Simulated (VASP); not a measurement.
# A VASP study of BaSn5 (r2SCAN): structure first, properties next, part 2 of 5

How well does r2SCAN reproduce what experiment finds for BaSn5? The cell is relaxed first, and properties follow on it. The start is a computed cell from the Materials Project.

VASP 6.6.1, plane waves and PAW; the level of theory is named at each step.

Still holding for the runs below: The k-mesh is coarse for a metal.

So far. Step 2 (Full relaxation (r2SCAN)): It ends with a largest force of 0.009 eV/Å and a pressure of -0.02 GPa. The relaxed cell has a = 5.427, c = 7.204 Å (conventional setting).

## Step 3: Density, ELF and potential (r2SCAN)

Level of this step: r2SCAN; plane waves and PAW (Ba_sv, Sn_d) (VASP).

A single point on the relaxed cell gives a clean self-consistent state, with density, ELF and potential written out.

INCAR reads:

```
SYSTEM = BaSn5
PREC = Accurate
ENCUT = 400
EDIFF = 1E-06
NELM = 100
ISMEAR = 1
SIGMA = 0.2
LREAL = .FALSE.
ALGO = Normal
METAGGA = R2SCAN
LASPH = .TRUE.
NBANDS = 49
LORBIT = 11
LWAVE = .FALSE.
LCHARG = .TRUE.
ISIF = 2
LELF = .TRUE.
LVHAR = .TRUE.
```

POSCAR reads:

```
BaSn5
1.0
    5.4266290551      0.0000000000      0.0000000000
   -2.7133145276      4.6995986187      0.0000000000
    0.0000000000      0.0000000000      7.2043089875
Ba Sn
1 5
Direct
    0.0000000000      0.0000000000      0.5000000000
    0.6666666700      0.3333333300      0.7974050852
    0.0000000000      0.0000000000      0.0000000000
    0.6666666700      0.3333333300      0.2025949148
    0.3333333300      0.6666666700      0.2025949148
    0.3333333300      0.6666666700      0.7974050852
```

KPOINTS reads:

```
Automatic mesh
0
Gamma
6 6 4
0 0 0
```

PAW data sets: Ba_sv and Sn_d (PBE family, release 64).

Run with:

```console
$ mpirun -np 4 vasp_std
```

What it wrote:

```text
[banner, memory and clock lines left out]
running    4 mpi-ranks, on    1 nodes
 distrk:  each k-point on    4 cores,    1 groups
 distr:  one band on    1 cores,    4 groups

 POSCAR found type information on POSCAR BaSn
 POSCAR found :  2 types and       6 ions
 [... a notice as in an earlier step ...]

 LDA part: xc-table for (None), standard interpolation
|                                                                             |
|           W    W    AA    RRRRR   N    N  II  N    N   GGGG   !!!           |
|           W    W   A  A   R    R  NN   N  II  NN   N  G    G  !!!           |
|           W    W  A    A  R    R  N N  N  II  N N  N  G       !!!           |
|           W WW W  AAAAAA  RRRRR   N  N N  II  N  N N  G  GGG   !            |
|           WW  WW  A    A  R   R   N   NN  II  N   NN  G    G                |
|           W    W  A    A  R    R  N    N  II  N    N   GGGG   !!!           |
|                                                                             |
|     The number of bands has been changed from the values supplied in        |
|     The orbitals not found in the WAVECAR file will be initialized with     |
|     random numbers, which is usually adequate. For correlated               |
|     calculations, however, you should redo the groundstate calculation.     |
|     I found NBANDS = 49. Now, NBANDS = 52.                                  |
|                                                                             |

 POSCAR, INCAR and KPOINTS ok, starting setup
 FFT: planning ... GRIDC
 FFT: planning ... GRID_SOFT
 FFT: planning ... GRID
 WAVECAR not read
 entering main loop
       N       E                     dE             d eps       ncg     rms          rms(c)
DAV:   1     0.716709091222E+03    0.71671E+03   -0.33499E+04  2284   0.195E+03
DAV:   2    -0.277233646320E+02   -0.74443E+03   -0.72078E+03  2216   0.557E+02
DAV:   3    -0.156366372435E+03   -0.12864E+03   -0.12504E+03  2604   0.202E+02
DAV:   4    -0.164339923048E+03   -0.79736E+01   -0.78709E+01  2784   0.537E+01
DAV:   5    -0.164726758811E+03   -0.38684E+00   -0.38581E+00  3272   0.101E+01    0.692E+00
DAV:   6    -0.151691582933E+03    0.13035E+02   -0.39998E+00  2712   0.184E+01    0.346E+00
DAV:   7    -0.151726098284E+03   -0.34515E-01   -0.25242E-01  2860   0.217E+00    0.165E+00
DAV:   8    -0.151735052092E+03   -0.89538E-02   -0.36972E-02  2900   0.108E+00    0.168E-01
DAV:   9    -0.151735315086E+03   -0.26299E-03   -0.61346E-03  2760   0.615E-01    0.108E-01
DAV:  10    -0.151735543125E+03   -0.22804E-03   -0.94296E-04  2716   0.286E-01    0.430E-02
DAV:  11    -0.151735601767E+03   -0.58642E-04   -0.12150E-04  2696   0.116E-01    0.180E-02
DAV:  12    -0.151735609217E+03   -0.74503E-05   -0.24740E-05  2956   0.368E-02    0.712E-03
DAV:  13    -0.151735610773E+03   -0.15560E-05   -0.52713E-06  2388   0.178E-02    0.259E-03
DAV:  14    -0.151735610081E+03    0.69137E-06   -0.32682E-07  1368   0.543E-03
   1 F= -.15173561E+03 E0= -.15173391E+03  d E =-.509918E-02
```

Run time: 57 s. Hardware: 4 MPI ranks of Intel Xeon 6975P-C (Granite Rapids), shared host; peak memory 0.73 GiB.

From OUTCAR (step 3):

```text
  LATTYP: Found a hexagonal cell.
 ALAT       =     5.4266290551
 C/A-ratio  =     1.3275845676

The static configuration has the point symmetry D_6h.

 Found     21 irreducible k-points:

   k-points           NKPTS =     21   k-points in BZ     NKDIM =     21   number of bands    NBANDS=     52

   ENCUT  =  400.0 eV  29.40 Ry    5.42 a.u.   8.85  8.85 11.75*2*pi/ulx,y,z

   NELECT =      80.0000    total number of electrons

 E-fermi :   6.4755

 k-point     1 :       0.0000    0.0000    0.0000
  band No.  band energies     occupation
    ...
     37       3.7126      2.00000
     38       4.6973      2.00000
     39       4.6973      2.00000
     40       5.6633      2.00000
     41       5.6634      2.00000
     42       6.5554      0.38041
     43       7.0998     -0.00009
     44       7.1581     -0.00002
     45       7.1581     -0.00002
     46       8.9915     -0.00000
    ...

 k-point     2 :       0.1667   -0.0000    0.0000
  band No.  band energies     occupation
    ...
     37       4.3529      2.00000
     38       5.1501      2.00000
     39       5.6047      2.00000
     40       5.7374      2.00000
     41       5.7673      2.00001
     42       6.5536      0.39208
     43       7.1237     -0.00005
     44       8.0243     -0.00000
     45       8.7977     -0.00000
     46       9.2955     -0.00000
    ...

  Total       -0.0174509     -0.0174509     -0.0326739      0.0000000     -0.0000000      0.0000000
  in kB       -0.1521757     -0.1521757     -0.2849239      0.0000000     -0.0000000      0.0000000
  external PRESSURE =      -0.1964251 kB  Pullay stress =       0.0000000 kB

  energy-cutoff  :      400.00
  volume of cell :      183.73
      direct lattice vectors                 reciprocal lattice vectors
     5.426629055  0.000000000  0.000000000     0.184276461  0.106392065  0.000000000
    -2.713314528  4.699598619  0.000000000     0.000000000  0.212784129  0.000000000
     0.000000000  0.000000000  7.204308988     0.000000000  0.000000000  0.138805818

 POSITION                                       TOTAL-FORCE (eV/Angst)
 -----------------------------------------------------------------------------------
      0.00000      0.00000      3.60215         0.000000      0.000000     -0.000000
      2.71331      1.56653      5.74475         0.000000      0.000000      0.009406
      0.00000      0.00000      0.00000         0.000000      0.000000     -0.000000
      2.71331      1.56653      1.45956         0.000000      0.000000     -0.009406
     -0.00000      3.13307      1.45956        -0.000000      0.000000     -0.009406
     -0.00000      3.13307      5.74475        -0.000000      0.000000      0.009406
 -----------------------------------------------------------------------------------
    total drift:                                0.000000      0.000000      0.000000

  FREE ENERGIE OF THE ION-ELECTRON SYSTEM (eV)
  ---------------------------------------------------
  free  energy   TOTEN  =      -151.7356100815 eV

  energy  without entropy=     -151.7305109014  energy(sigma->0) =     -151.73391035

[... 3 parts as in an earlier step ...]

[... 7 further parts left out ...]
```

This step gave:

- SCF cycles: 14
- bands: 52
- free energy (TOTEN): -151.7356 eV
- energy at zero smearing: -151.7339 eV
- pressure: -0.01964 GPa

Valence electrons inside each PAW sphere by angular momentum. Sphere charges, by row:

```tsv
atom	s (e)	p (e)	d (e)	tot (e)
Ba1	2.009	5.6	0.316	7.925
Sn2	1.199	1.088	9.964	12.25
Sn3	1.267	0.963	9.957	12.19
Sn4	1.199	1.088	9.964	12.25
Sn5	1.199	1.088	9.964	12.25
Sn6	1.199	1.088	9.964	12.25
```

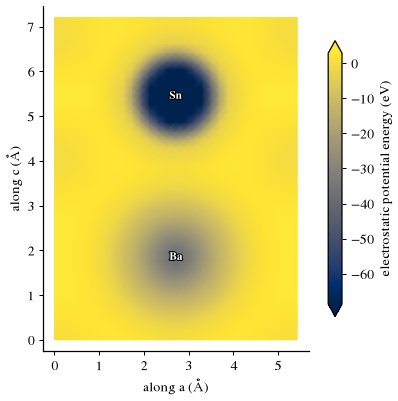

Electrostatic potential energy in the ac plane at fractional y = 0.000, with atoms of Ba and Sn within 0.2 Å of it. With pseudopotentials it is smooth inside the atoms' cores, unlike the true potential. The map starts off the cell's origin, so that atoms lie inside it.

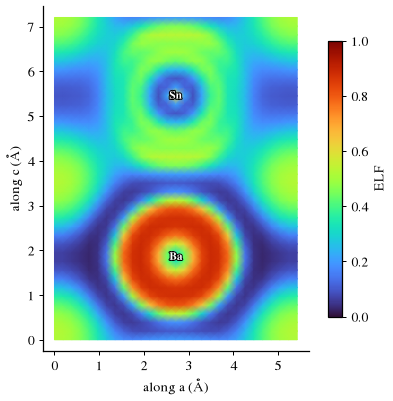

ELF in the ac plane at fractional y = 0.000, with atoms of Ba and Sn within 0.2 Å of it. It is the smooth field of the valence electrons, not physical close to the nuclei. The map starts off the cell's origin, so that atoms lie inside it.

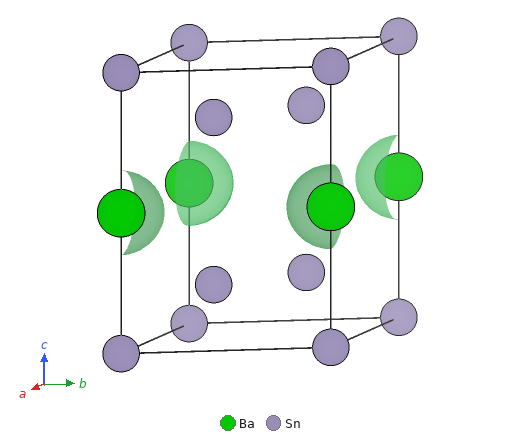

Surface of ELF = 0.81.

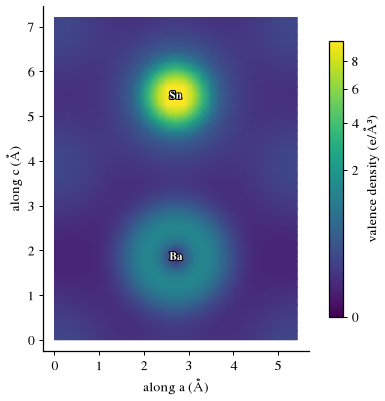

Valence density in the ac plane at fractional y = 0.000, with atoms of Ba and Sn within 0.2 Å of it. It is the smooth field of the valence electrons, not physical close to the nuclei. The map starts off the cell's origin, so that atoms lie inside it. The colour scale is stretched toward low values.

In this run the pressure is -0.02 GPa, small enough to go on.

## Step 4: Bands along the symmetry lines (r2SCAN)

Levels along the symmetry lines show where the bands peak and cross; KPOINTS_OPT computes them in the converged potential.

INCAR reads:

```
SYSTEM = BaSn5
PREC = Accurate
ENCUT = 400
EDIFF = 1E-06
NELM = 100
ISMEAR = 1
SIGMA = 0.2
LREAL = .FALSE.
ALGO = Normal
METAGGA = R2SCAN
LASPH = .TRUE.
NBANDS = 59
LORBIT = 11
LWAVE = .FALSE.
LCHARG = .FALSE.
KPAR = 4
```

POSCAR is that of step 3.

KPOINTS is that of step 3.

KPOINTS_OPT reads:

```
Line mode
16
Line-mode
Reciprocal
  0.00000000   0.00000000   0.00000000 GAMMA
  0.50000000   0.00000000   0.00000000 M

  0.50000000   0.00000000   0.00000000 M
  0.33333333   0.33333333   0.00000000 K

  0.33333333   0.33333333   0.00000000 K
  0.00000000   0.00000000   0.00000000 GAMMA

  0.00000000   0.00000000   0.00000000 GAMMA
  0.00000000   0.00000000   0.50000000 A

  0.00000000   0.00000000   0.50000000 A
  0.50000000   0.00000000   0.50000000 L

  0.50000000   0.00000000   0.50000000 L
  0.33333333   0.33333333   0.50000000 H

  0.33333333   0.33333333   0.50000000 H
  0.00000000   0.00000000   0.50000000 A

  0.50000000   0.00000000   0.50000000 L
  0.50000000   0.00000000   0.00000000 M

  0.33333333   0.33333333   0.00000000 K
  0.33333333   0.33333333   0.50000000 H
```

Run with:

```console
$ mpirun -np 4 vasp_std
```

What it wrote:

```text
[banner, memory and clock lines left out]
running    4 mpi-ranks, on    1 nodes
 distrk:  each k-point on    1 cores,    4 groups
 distr:  one band on    1 cores,    1 groups

 POSCAR found type information on POSCAR BaSn
 POSCAR found :  2 types and       6 ions
 [... a notice as in an earlier step ...]

 LDA part: xc-table for (None), standard interpolation
 POSCAR, INCAR and KPOINTS ok, starting setup
 FFT: planning ... GRIDC
 FFT: planning ... GRID_SOFT
 FFT: planning ... GRID
 WAVECAR not read
 entering main loop
       N       E                     dE             d eps       ncg     rms          rms(c)
DAV:   1     0.719696385204E+03    0.71970E+03   -0.32178E+04  2679   0.171E+03
DAV:   2    -0.209001751675E+02   -0.74060E+03   -0.70432E+03  2478   0.514E+02
DAV:   3    -0.155791425328E+03   -0.13489E+03   -0.13145E+03  2911   0.185E+02
DAV:   4    -0.164340548151E+03   -0.85491E+01   -0.84476E+01  3316   0.500E+01
DAV:   5    -0.164727224854E+03   -0.38668E+00   -0.38558E+00  3532   0.930E+00    0.691E+00
DAV:   6    -0.151696047551E+03    0.13031E+02   -0.37085E+00  3146   0.162E+01    0.355E+00
DAV:   7    -0.151724931344E+03   -0.28884E-01   -0.20502E-01  3209   0.209E+00    0.160E+00
DAV:   8    -0.151734802135E+03   -0.98708E-02   -0.32855E-02  3146   0.900E-01    0.187E-01
DAV:   9    -0.151735332249E+03   -0.53011E-03   -0.49977E-03  3201   0.524E-01    0.114E-01
DAV:  10    -0.151735553602E+03   -0.22135E-03   -0.76748E-04  2989   0.253E-01    0.410E-02
DAV:  11    -0.151735603531E+03   -0.49930E-04   -0.12510E-04  3243   0.100E-01    0.171E-02
DAV:  12    -0.151735609231E+03   -0.57001E-05   -0.22905E-05  3105   0.300E-02    0.687E-03
DAV:  13    -0.151735610697E+03   -0.14656E-05   -0.39467E-06  2516   0.111E-02    0.275E-03
DAV:  14    -0.151735609993E+03    0.70353E-06   -0.33756E-07  1410   0.531E-03
   1 F= -.15173561E+03 E0= -.15173391E+03  d E =-.509926E-02
 Start KPOINTS_OPT (optional k-point list driver)
k-point batch [1-21\144]
       N       E                     dE             ncg
DAV:   1     0.170920562021E+04   -0.18827E+05     2722
DAV:   2    -0.141795719651E+05   -0.15889E+05     2478
DAV:   3    -0.170483164047E+05   -0.28687E+04     2888
DAV:   4    -0.172243551011E+05   -0.17604E+03     3220
DAV:   5    -0.172316200226E+05   -0.72649E+01     3540
DAV:   6    -0.172317361392E+05   -0.11612E+00     3397
DAV:   7    -0.172317391587E+05   -0.30195E-02     3612
DAV:   8    -0.172317392227E+05   -0.64038E-04     3429
DAV:   9    -0.172317392243E+05   -0.15136E-05     1964
DAV:  10    -0.172317392247E+05   -0.40245E-06     1783
[...]
k-point batch [127-144\144]
       N       E                     dE             ncg
DAV:   1     0.629841036406E+04   -0.29933E+05     2347
DAV:   2    -0.732529554701E+04   -0.13624E+05     2132
DAV:   3    -0.978431811278E+04   -0.24590E+04     2444
DAV:   4    -0.993218122867E+04   -0.14786E+03     2888
DAV:   5    -0.993824900171E+04   -0.60678E+01     3048
DAV:   6    -0.993834801881E+04   -0.99017E-01     3007
DAV:   7    -0.993835057470E+04   -0.25559E-02     3112
DAV:   8    -0.993835064014E+04   -0.65441E-04     2989
DAV:   9    -0.993835064161E+04   -0.14703E-05     1792
DAV:  10    -0.993835064193E+04   -0.32601E-06     1560
```

The job ended after 4.7 min (4 MPI ranks; peak memory 1.4 GiB; 18 min of CPU time).

OUTCAR, selected parts (step 4):

```text
The static configuration has the point symmetry D_6h.

 Found     21 irreducible k-points:

   k-points           NKPTS =     21   k-points in BZ     NKDIM =     21   number of bands    NBANDS=     59

   NELECT =      80.0000    total number of electrons

 E-fermi :   6.4755

 k-point     1 :       0.0000    0.0000    0.0000
  band No.  band energies     occupation
    ...
     37       3.7126      2.00000
     38       4.6972      2.00000
     39       4.6973      2.00000
     40       5.6633      2.00000
     41       5.6634      2.00000
     42       6.5554      0.38039
     43       7.0998     -0.00009
     44       7.1581     -0.00002
     45       7.1581     -0.00002
     46       8.9915     -0.00000
    ...

 k-point     2 :       0.1667   -0.0000    0.0000
  band No.  band energies     occupation
    ...
     37       4.3529      2.00000
     38       5.1500      2.00000
     39       5.6047      2.00000
     40       5.7374      2.00000
     41       5.7673      2.00001
     42       6.5536      0.39208
     43       7.1237     -0.00005
     44       8.0243     -0.00000
     45       8.7977     -0.00000
     46       9.2955     -0.00000
    ...

  Total       -0.0138466     -0.0138466     -0.0291294      0.0000000      0.0000000     -0.0000000
  in kB       -0.1207454     -0.1207454     -0.2540151      0.0000000      0.0000000     -0.0000000
  external PRESSURE =      -0.1651686 kB  Pullay stress =       0.0000000 kB

 POSITION                                       TOTAL-FORCE (eV/Angst)
 -----------------------------------------------------------------------------------
      0.00000      0.00000      3.60215         0.000000      0.000000     -0.000000
      2.71331      1.56653      5.74475        -0.000000      0.000000      0.009636
      0.00000      0.00000      0.00000         0.000000      0.000000     -0.000000
      2.71331      1.56653      1.45956        -0.000000      0.000000     -0.009636
     -0.00000      3.13307      1.45956         0.000000     -0.000000     -0.009636
     -0.00000      3.13307      5.74475         0.000000     -0.000000      0.009636
 -----------------------------------------------------------------------------------
    total drift:                                0.000000      0.000000      0.000000

  FREE ENERGIE OF THE ION-ELECTRON SYSTEM (eV)
  ---------------------------------------------------
  free  energy   TOTEN  =      -151.7356099935 eV

  energy  without entropy=     -151.7305107290  energy(sigma->0) =     -151.73391024

[... 8 parts as in an earlier step ...]

[... 5 further parts left out ...]
```

Spin-orbit coupling is off here; with elements this heavy it splits and shifts levels by tenths of an eV or more.

Numbers from this step:

| Quantity | Value |
| --- | --- |
| bands | 59 |
| pressure | -0.01652 GPa |

The electronic bands at the labelled points (eV, zero at the Fermi level; # counts the bands kept):

```tsv
point	#8	#9	#10	#11	#12	#13	#14	#15
Γ	-2.76	-1.78	-1.78	-0.81	-0.81	0.08	0.62	0.68
M	-2.22	-2.08	-1.15	0.62	1.90	2.13	2.32	3.05
K	-2.52	-1.71	-0.49	-0.49	1.85	1.85	2.24	2.97
Γ	-2.76	-1.78	-1.78	-0.81	-0.81	0.08	0.62	0.68
A	-2.02	-2.02	-1.75	-1.55	-1.55	-1.49	1.22	1.70
L	-1.90	-1.85	-0.50	1.14	1.44	1.47	1.73	2.33
H	-1.30	-1.26	-0.60	-0.60	0.80	0.80	0.81	2.62
A	-2.02	-2.02	-1.75	-1.55	-1.55	-1.49	1.22	1.70
jump to L	-1.90	-1.85	-0.50	1.14	1.44	1.47	1.73	2.33
M	-2.22	-2.08	-1.15	0.62	1.90	2.13	2.32	3.05
jump to K	-2.52	-1.71	-0.49	-0.49	1.85	1.85	2.24	2.97
H	-1.30	-1.26	-0.60	-0.60	0.80	0.80	0.81	2.62
```

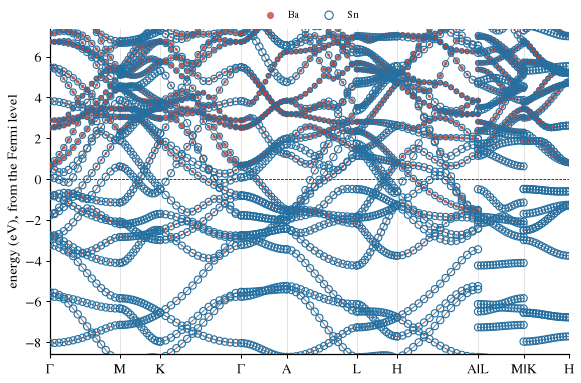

Electronic bands along the path; dots are coloured as in the legend, and their area grows with the weight.

There is no gap at this level.

(Part 2 of 5 ends here.)

[Lines on the potential files, build, host, timing and source positions are cut from VASP's logs without a mark.]

[Logs are printed without paths, hosts, clocks, repeated set-up lines and the standing remarks that a program may print on its own settings, such as how far it seeks lower states.]

[Hosts, paths, dates, database ids (printed as entryN), source tags and the programs' standing remarks are cut or masked in the printed files.]

[A measured line is paired with the nearest computed mode of its activity, which favours agreement.]

[In band tables of VASP the shares of atoms and orbitals are scaled to a sum of 1 inside the atoms' spheres.]
